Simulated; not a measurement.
**What Hf (Im-3m, 1 atom in the cell) distorts into**

Aim: this structure of Hf (Im-3m, 1 atom in the cell) is to be tested for unstable modes, and one is followed downhill.

Main program and level: unnamed code; DFT LDA, scalar-relativistic, plane waves, norm-conserving pseudopotentials.

This is not the structure that Hf takes at ambient pressure and room temperature (hexagonal, No. 194); it is a model or a phase of other conditions.

## (1) Set-up

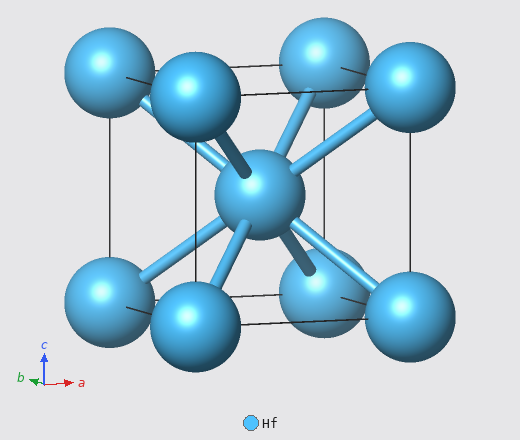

Start, viewed slightly off an axis; hafnium blue. This picture shows the conventional cell, with its axes. Some periodic images of atoms are drawn too.

## (2) Phonons on a q mesh

The cell comes from relaxations at this level that are not shown. Stability and thermal properties need the whole zone. Linear response on a 4×4×4 q mesh gives force constants as far as a supercell of that size would.

Contents of input.yaml:

```yaml
crystal:
  lattice:
    - [-1.7144954714, 1.7144954714, 1.7144954714]
    - [1.7144954714, -1.7144954714, 1.7144954714]
    - [1.7144954714, 1.7144954714, -1.7144954714]
  atoms:
    - { symbol: Hf, position: [0.0, 0.0, 0.0] }
kpoints:
  mp_grid: { grid: [16, 16, 16] }
hamiltonian:
  xc: lda
  pseudopotentials: { kind: nc }
scf:
  occupations: { method: methfessel_paxton, width: 0.15 }
output:
  eigenvalues: true
phonons:
  method: dfpt
  qmesh: [4, 4, 4]
  temperatures: { t_max: 1000, t_step: 50 }
  qpath:
    path:
      - [[0.0, 0.0, 0.0], [0.5, -0.5, 0.5], [0.0, 0.0, 0.5], [0.0, 0.0, 0.0], [0.25, 0.25, 0.25], [0.5, -0.5, 0.5]]
      - [[0.25, 0.25, 0.25], [0.0, 0.0, 0.5]]
    npoints: 10
```

The run is started by

```sh
> dft run input.yaml --threads 4 --pin off --max-ram 7168MiB --backend cpu --events-out ev --progress --plain --runs-dir out
```

Log:

```text
Engine: dft, aarch64-unknown-linux-gnu
Pseudopotentials: kind: nc
Pseudopotential: Hf, nc, valence charge 12, recommended cutoff 789.130201 eV (normal), Hf.nc.paw (PseudoDojo's, or run here from an input of PseudoDojo's: the run reads no file of this project's for it)
Functional definition: SPW92
  exchange = slater_x
  correlation = pw_c
Crystal: 1 atoms, lattice volume = 20.159 Å³
Basis set: ecut = 789.130201 eV, 959 PW (Γ), exchange–correlation on 60×60×60 points (8 copies of the dense FFT grid, shifted against one another)
Bands: 10, of which v1, the nominal top of the filled ones, is band 6 counted from 1 (5 counted from 0)
Symmetry: 48 space group operations
k-points: 145 of 4096
Non-local potential: Hf, projectors of the file, l = 0: 2, l = 1: 2, l = 2: 2, l = 3: 2
Initial density: superposition of atomic densities (chi_scale 0.1, normalization cell)
Initial wavefunctions: pseudopotential atomic-orbital guess
Functional: x = slater, c = lda
SCF iter   1: F=—  HF=-1535.920763 eV  |F-HF|=—  |Δ(HF+E_count)|=         —  Δρ=2.39e-2  dr2=1.48e-1  ethr=3.10e-3  ⟨swp⟩=6.2  Hψ=10587  notcnv=0
preconditioner: auto → none  [metal: Δε(μ)=0.017 eV  Ē_g=6.447 eV  σ=0.150 eV  W_gap=0.10  n_scr=0 (ndim 8)  ℏωp=16.5 eV  f_vac=0.000  D(μ)=1.41/eV (n_scr^D=12)]
SCF iter   2: F=—  HF=-1535.861843 eV  |F-HF|=—  |Δ(HF+E_count)|=   5.89e-2  S|Δr|=    0.00e0  Δρ=7.98e-3  dr2=1.08e-2  ethr=1.23e-3  ⟨swp⟩=2.9  Hψ=3577  notcnv=0  defer=13
SCF iter   3: F=—  HF=-1535.859014 eV  |F-HF|=—  |Δ(HF+E_count)|=   2.83e-3  S|Δr|=    0.00e0  Δρ=2.07e-3  dr2=3.38e-4  ethr=9.04e-5  ⟨swp⟩=2.8  Hψ=2196  notcnv=0  defer=13
SCF iter   4: F=—  HF=-1535.859018 eV  |F-HF|=—  |Δ(HF+E_count)|=   3.97e-6  S|Δr|=    0.00e0  Δρ=1.32e-4  dr2=1.20e-6  ethr=2.82e-6  ⟨swp⟩=2.2  Hψ=1940  notcnv=0  defer=13
SCF iter   5: F=—  HF=-1535.859019 eV  |F-HF|=—  |Δ(HF+E_count)|=   1.32e-6  S|Δr|=    0.00e0  Δρ=1.36e-5  dr2=1.97e-8  ethr=1.00e-8  ⟨swp⟩=3.0  Hψ=2880  notcnv=0  defer=13
SCF iter   6: F=—  HF=-1535.859019 eV  |F-HF|=—  |Δ(HF+E_count)|=   1.54e-9  S|Δr|=    0.00e0  Δρ=2.01e-6  dr2=1.01e-9  ethr=1.64e-10  ⟨swp⟩=2.9  Hψ=2686  notcnv=0  defer=13
SCF iter   7: F=—  HF=-1535.859019 eV  |F-HF|=—  |Δ(HF+E_count)|=  4.57e-10  S|Δr|=    0.00e0  Δρ=2.39e-7  dr2=1.34e-11  ethr=8.41e-12  ⟨swp⟩=2.6  Hψ=2447  notcnv=0  defer=13
SCF iter   8: F=-1535.859019 eV  HF=-1535.859019 eV  |F-HF|=0.00e0  |Δ(HF+E_count)|=  5.91e-12  S|Δr|=    0.00e0  Δρ=2.76e-8  dr2=1.91e-13  ethr=1.00e-12  ⟨swp⟩=9.8  Hψ=9362  notcnv=0
SCF 1 converged in 8 iterations: F = -1535.859019 eV  dr2 = 1.91e-13
NSCF: frozen V_eff on 145 k-points
WARN: eigensolver did not converge in 6 slots of this pass, the one above among them; of largest residual over every band (k=70): 1 band(s) unlocked (lowest unlocked band 9, counted from 0; max residual 4.41e-4 eV among the unlocked bands, 4.41e-4 eV over every band); of lowest unlocked band (k=25): band 9
NSCF: frozen V_eff on 349 k-points
DFPT response loops at q = (0, 0, 0) (fractional): preconditioner auto → Kerker (q_TF=auto, 2.502 Å⁻¹) (partly filled bands, converged f_vac=0.000); β = 1.00, the filter's whole step (`scf.mixing.beta` (0.50) is not read by the response loops under this deck's `scf.mixing.preconditioner`; to damp them name `kerker` or `kerker_dos`, under which they read `scf.mixing.beta`, and type it under 1.00, their step now; both keys bind the ground state too); Broyden in place of MSR1
NSCF: frozen V_eff on 4352 k-points
DFPT response loops at q = (0, 0, 0.25) (fractional): mixed as the last ones told, above
NSCF: frozen V_eff on 2196 k-points
DFPT response loops at q = (0, 0, -0.5) (fractional): mixed as the last ones told, above
NSCF: frozen V_eff on 8192 k-points
DFPT response loops at q = (0, 0.25, 0.25) (fractional): mixed as the last ones told, above
NSCF: frozen V_eff on 1178 k-points
DFPT response loops at q = (0.25, 0.25, 0.25) (fractional): mixed as the last ones told, above
NSCF: frozen V_eff on 2320 k-points
DFPT response loops at q = (0.25, 0.25, -0.25) (fractional): mixed as the last ones told, above
NSCF: frozen V_eff on 4352 k-points
DFPT response loops at q = (0.25, -0.5, -0.5) (fractional): mixed as the last ones told, above
NSCF: frozen V_eff on 698 k-points
DFPT response loops at q = (-0.5, -0.5, -0.5) (fractional): mixed as the last ones told, above
SCF converged after 8 iterations
Stability not checked: this state was not tested for a lower state beside it, because cold or Methfessel-Paxton smearing, or corrected tetrahedra, fill the levels in a way that the test cannot read (fill_not_monotonic; see scf.lower_state_search)
Free energy (F): -1535.859019 eV
Harris-Foulkes:  -1535.859019 eV  (|F-HF|=0.00e0)
Internal energy: -1535.858587 eV  (E = F + TS)
E sigma→0 (E₀):  -1535.858911 eV
Entropy (-TS):   -0.000432 eV (-0.432 meV/atom)
Fermi energy:    15.697506 eV
--- Per-component energies (eV) ---
  E_band       = -120.974578
  E_kinetic    = 398.097578
  E_local      = -695.885478  (includes V_loc(G=0)·N_el)
  E_nonlocal   = 69.038916
  E_hartree    = 179.028376
  E_xc         = -385.795514
  E_vxc        = -250.282356  (∫ρ·V_xc dr)
  E_ewald      = -1100.342465
  E_smearing   = -0.000432  (= −TS)
  E_closure    = 0.000000  (closes the sum)
  Σ components = -1535.859019   (vs F -1535.859019, Δ=0.00e0)
--- Band table (eV; the first three rows and the last of 145) ---
  k-point 0: bands = ["-45.5453", "-13.6800", "-13.6800", "-13.6800", "8.3594", "17.2207", "17.2207", "17.2207", "20.3323", "20.3323"]
  k-point 1: bands = ["-45.5412", "-13.7285", "-13.6946", "-13.6803", "8.5243", "17.1044", "17.1799", "17.3847", "20.1360", "20.3297"]
  k-point 2: bands = ["-45.5294", "-13.8644", "-13.7362", "-13.6812", "8.9981", "16.7932", "17.0030", "17.8708", "19.7830", "20.3362"]
  k-point 144: bands = ["-45.3556", "-14.4832", "-14.4832", "-14.4832", "12.6512", "12.6512", "23.2352", "23.2352", "23.2352", "23.8393"]
--- Phonons (Γ-DFPT): 1 representative perturbation + reference (Σ response iterations 2) ---
  ASR residual: 7.403e-5 → 0.000e0 eV/Å²; symmetrization residual: 4.066e-20 eV/Å²
  ASR residual per site (eV/Å²): 7.40e-5
  Γ frequencies (cm⁻¹): 0.00 0.00 0.00
--- Phonons (arbitrary-q DFPT): 8 irreducible q on the 4×4×4 mesh ---
  q = [0.0000, 0.0000, 0.0000] (star 1, of the zone-centre solve; hermiticity 2.39e-24, symmetrization 9.15e-16): -0.00 -0.00 -0.00
  q = [0.0000, 0.0000, 0.2500] (star 12, 2 solved perturbations in 3336 linear systems a pass and spin channel, the states on 2176 of 4096 k-point pairs; hermiticity 8.06e-14, symmetrization 4.93e-14, the responses' own estimated error 3.4e-4 eV/Å²): -41.74 54.21 94.25
  q = [0.0000, 0.0000, -0.5000] (star 6, 2 solved perturbations in 1719 linear systems a pass and spin channel, the states on 1098 of 4096 k-point pairs; hermiticity 3.11e-14, symmetrization 1.31e-13, the responses' own estimated error 3.8e-4 eV/Å²): -85.24 82.00 85.52
  q = [0.0000, 0.2500, 0.2500] (star 24, 2 solved perturbations in 6272 linear systems a pass and spin channel, the states on 4096 of 4096 k-point pairs; hermiticity 1.28e-5, symmetrization 6.79e-14, the responses' own estimated error 3.2e-4 eV/Å²): -53.64 58.06 110.36
  q = [0.2500, 0.2500, 0.2500] (star 2, 1 solved perturbation on 589 of 4096 k-point pairs; hermiticity 3.56e-13, symmetrization 3.56e-12, the responses' own estimated error 3.5e-4 eV/Å²): -27.98 -27.98 -27.98
  q = [0.2500, 0.2500, -0.2500] (star 6, 2 solved perturbations in 1808 linear systems a pass and spin channel, the states on 1160 of 4096 k-point pairs; hermiticity 3.22e-13, symmetrization 1.07e-13, the responses' own estimated error 4.0e-4 eV/Å²): 71.47 87.26 87.26
  q = [0.2500, -0.5000, -0.5000] (star 12, 2 solved perturbations in 3336 linear systems a pass and spin channel, the states on 2176 of 4096 k-point pairs; hermiticity 8.08e-14, symmetrization 1.96e-14, the responses' own estimated error 4.2e-4 eV/Å²): 97.35 116.27 118.15
  q = [-0.5000, -0.5000, -0.5000] (star 1, 1 solved perturbation on 349 of 4096 k-point pairs; hermiticity 1.32e-14, symmetrization 3.58e-14, the responses' own estimated error 3.2e-4 eV/Å²): 140.83 140.83 140.83
  sum rule: each row above includes the acoustic sum rule's correction from the zone centre's row sums; it moved no ω² by more than (0.34 cm⁻¹)²
  mesh force constants: q→R imaginary residual 0.00e0; ASR residual 7.403e-5 → 0.000e0 eV/Å²; symmetrization residual 3.109e-15 eV/Å²
  interpolated dispersion: 62 rows × 3 modes
  density of states and harmonic sums: on the 28×28×28 q-mesh, interpolated from the force constants of a 4×4×4 supercell (no non-analytic term)
  largest difference from the sums on the solved wave vectors: F 4.73e-2 eV, S 5.89e-5 and C_V 1.20e-5 eV/K
  zero-point energy: 0.012358 eV/cell   skipped modes (ω ≤ 0): 408, of them read as no rigid motion or as one in doubt: 405 (6.620e-1 modes/cell left out, lowest -85.27 cm⁻¹)   left out of the sums: 2.21e-1 of the cell's modes: C_V's classical limit lies that fraction below 3 k_B per atom; for a crystal, a wire or a layer, F and S can be off by more, and a phonons.interpolated_qmesh denser along its periods is the remedy for the sampling
```

It took 4.6 min on 4 threads of Arm Neoverse N1, shared host; peak memory 4 GiB.

In the SCF lines HF is the Harris–Foulkes energy and dr2 the Hartree energy of the density residual, in eV; the loop may stop once dr2 is under the threshold and the program's other checks hold. Hψ counts applications of the Hamiltonian.

Numbers from this step:

```yaml
volume_per_atom: 20.16 Å³
gap_on_the_k_mesh: 0 eV
sum_rule_residual_before_enforcement: 7.40e-5 eV/Å²
lowest_frequency_on_the_path: -85.27 cm⁻¹
highest_frequency_on_the_path_or_at_a_solved_wavevector: 140.8 cm⁻¹
lowest_mode_on_the_q_mesh_acoustic_modes_at_gamma_apart: -85.24 cm⁻¹
```

Frequencies (cm⁻¹) solved at each irreducible wavevector; negative means imaginary. Frequencies by wavevector, by row:

```tsv
q in reciprocal lattice units	star	mode 1	mode 2	mode 3
0 0 0	1	0	0	0
0 0 0.25	12	-41.7	54.2	94.2
0 0 -0.5	6	-85.2	82	85.5
0 0.25 0.25	24	-53.6	58.1	110.4
0.25 0.25 0.25	2	-28	-28	-28
0.25 0.25 -0.25	6	71.5	87.3	87.3
0.25 -0.5 -0.5	12	97.3	116.3	118.2
-0.5 -0.5 -0.5	1	140.8	140.8	140.8
```

Interpolated from a 4×4×4 q mesh. Phonon branches along the path, in cm⁻¹:

```tsv
point	branch 1	branch 2	branch 3
Γ	0	0	0
H	141	141	141
N	-85	82	86
Γ	0	0	0
P	-28	-28	-28
H	141	141	141
jump to P	-28	-28	-28
N	-85	82	86
```

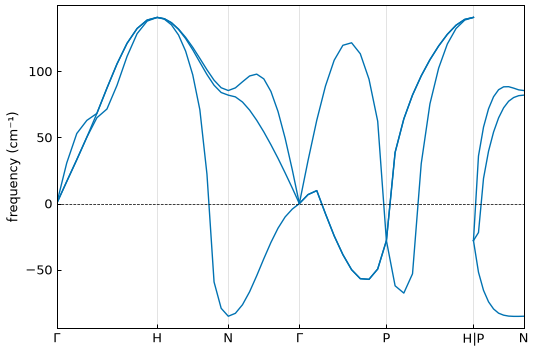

Phonon branches along the path.

Symmetry leaves 8 wavevectors to solve. The lowest mode among them, the acoustic zeros apart, lies at q = (0, 0, -0.5) and is imaginary, 85.2i cm⁻¹, so the energy falls along it.

## (3) The mode frozen in, largest atomic shift 0 Å

The mode followed lies at q = (0, 0, -0.5) with frequency 85.2i cm⁻¹, the softest among the wavevectors solved. At small amplitude the distorted cell has space group no. 63 by a symmetry search on the positions. The undistorted cell that holds it gives the zero of energy on the same k mesh.

System of this step: Hf. It takes space group Im-3m (No. 229, cubic). The conventional cell has a = 3.429 Å, b = 3.429 Å, c = 3.429 Å, α = 90.00°, β = 90.00°, γ = 90.00°. Hf has 8 Hf at 2.97 Å nearest.

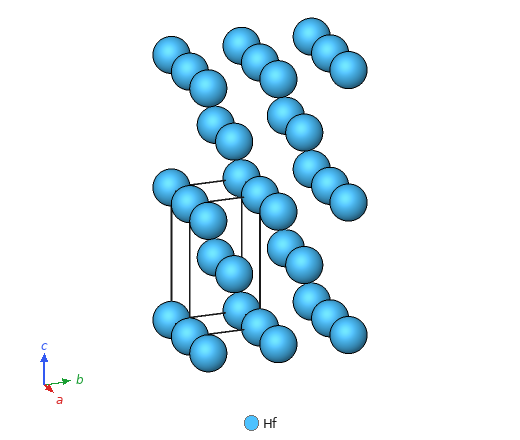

The cell of this step (hafnium blue). 2×2×2 cells are drawn. Some periodic images of atoms are drawn too.

input.yaml, the sections that differ from step 2:

```yaml
crystal:
  lattice:
    - [-1.7144954714, 1.7144954714, 1.7144954714]
    - [1.7144954714, -1.7144954714, 1.7144954714]
    - [3.4289909427, 3.4289909427, 0.0]
  atoms:
    - { symbol: Hf, position: [0.0, 0.0, 0.0] }
    - { symbol: Hf, position: [0.5, 0.5, 0.5] }
kpoints:
  mp_grid: { grid: [14, 14, 8] }
output:
  forces: true
  stress: true
  eigenvalues: true
# hamiltonian, scf: as in step 2
# phonons: removed
```

Log:

```text
[...]
Crystal: 2 atoms, lattice volume = 40.318 Å³
Basis set: ecut = 789.130201 eV, 1983 PW (Γ)
Bands: 16, of which v1, the nominal top of the filled ones, is band 12 counted from 1 (11 counted from 0)
Symmetry: 16 space group operations
[...]
k-points: 285 of 1568
[...]
--- Band table (eV; the first three rows and the last of 285) ---
  k-point 0: bands = [... 8 lower, 8.3594, 11.9787, 14.9567, 17.2216, 17.2218, 17.2221, 17.3167, 20.2071]
  k-point 1: bands = [... 8 lower, 8.5243, 11.9479, 15.0235, 16.9827, 17.1058, 17.1808, 17.3859, 20.1371]
  k-point 2: bands = [... 8 lower, 8.9981, 11.7778, 15.2196, 16.3820, 16.7945, 17.0037, 17.8719, 19.7841]
  k-point 284: bands = [... 8 lower, 13.4176, 13.4176, 14.3958, 14.3958, 17.4682, 17.4682, 17.8717, 17.8717]
[key lines of the parts left out:]
SCF converged after 5 iterations
Free energy (F): -3071.719541 eV
Fermi energy:    15.681046 eV
P = ⅓ Tr σ = -0.1273 GPa (-1.273 kbar)
```

It took 16 s on 4 threads; peak memory 0.53 GiB; 47 s of CPU time.

This step gave:

- pressure: -0.1273 GPa
- energy from the undistorted cell: 0 meV/atom

The run ends at a pressure of -0.13 GPa.

## (4) The mode frozen in, largest atomic shift 0.32 Å

The atoms are moved along the unstable eigenvector, the largest shift by 0.32 Å, with the cell fixed.

input.yaml, the sections that differ from step 3:

```yaml
crystal:
  lattice:
    - [-1.7144954714, 1.7144954714, 1.7144954714]
    - [1.7144954714, -1.7144954714, 1.7144954714]
    - [3.4289909427, 3.4289909427, 0.0]
  atoms:
    - { symbol: Hf, position: [-0.0659885587, 0.0659885587, 0.0] }
    - { symbol: Hf, position: [0.5659885587, 0.4340114413, 0.5] }
# kpoints, hamiltonian, scf, output: as in step 3
```

Log:

```text
[...]
Crystal: 2 atoms, lattice volume = 40.318 Å³
Basis set: ecut = 789.130201 eV, 1983 PW (Γ)
Bands: 16, of which v1, the nominal top of the filled ones, is band 12 counted from 1 (11 counted from 0)
Symmetry: 8 space group operations
[...]
k-points: 285 of 1568
[...]
--- Band table (eV; the first three rows and the last of 285) ---
  k-point 0: bands = [... 8 lower, 8.3692, 12.0100, 15.2216, 16.7098, 17.3328, 17.6571, 18.0016, 19.3443]
  k-point 1: bands = [... 8 lower, 8.5354, 11.9748, 15.2147, 16.5830, 17.0293, 17.5102, 18.2113, 19.0482]
  k-point 2: bands = [... 8 lower, 9.0128, 11.7981, 15.2338, 16.2686, 16.4342, 17.1099, 18.7846, 18.8202]
  k-point 284: bands = [... 8 lower, 12.7085, 12.7085, 14.8671, 14.8671, 17.4692, 17.4692, 18.4017, 18.4017]
[key lines of the parts left out:]
SCF converged after 6 iterations
Free energy (F): -3071.855392 eV
Fermi energy:    15.764396 eV
P = ⅓ Tr σ = 1.8144 GPa (18.144 kbar)
```

The job ended after 17 s (4 threads; peak memory 0.53 GiB).

This step gave:

```
pressure                         : 1.814 GPa
energy from the undistorted cell : -67.73 meV/atom
```

The energy, extrapolated to zero smearing, is -67.73 meV/atom against the undistorted cell.

The run ends at a pressure of 1.81 GPa, with forces up to 0.18 eV/Å.

## (5) Energy along the mode, all amplitudes (two of the runs are shown above)

An imaginary frequency means negative curvature, so the energy should fall and then rise again as anharmonic terms take over.

Numbers from this step:

```yaml
depth_at_the_lowest_point_sampled: 67.73 meV/atom
largest_atomic_shift_at_that_point: 0.32 Å
```

Table of energy from the parent by largest atomic shift:

```tsv
largest atomic shift (Å)	energy from the parent (meV/atom)
0.000	0
0.040	-3.22
0.080	-12.6
0.140	-34.0
0.220	-60.7
0.320	-67.7
0.450	-2.92
0.600	164
```

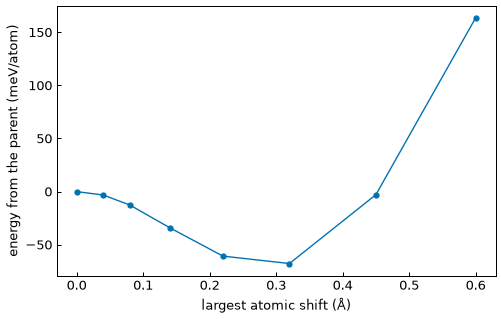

Energy from the parent against largest atomic shift.

Displacement at unit largest shift by atom:

```tsv
atom	x (Å)	y (Å)	z (Å)	size
Hf1	0.707	-0.707	0.000	1.000
Hf2	-0.707	0.707	0.000	1.000
```

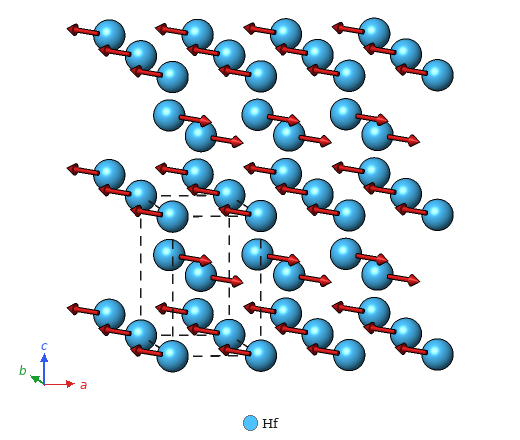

Displacement at unit largest shift as arrows, the longest 1.000 Å. 3×2×2 cells are drawn. Some periodic images of atoms are drawn too.

The lowest of the steps tried is at 0.32 Å, 67.7 meV/atom below the parent; the bottom of the well need not coincide with a step.

(Continued in part 2 of 2.)

[Logs are printed without paths, hosts, clocks, repeated set-up lines and the standing remarks that a program may print on its own settings, such as how far it seeks lower states.]

[Hosts, paths, dates, database ids (printed as entryN), source tags and the programs' standing remarks are cut or masked in the printed files.]
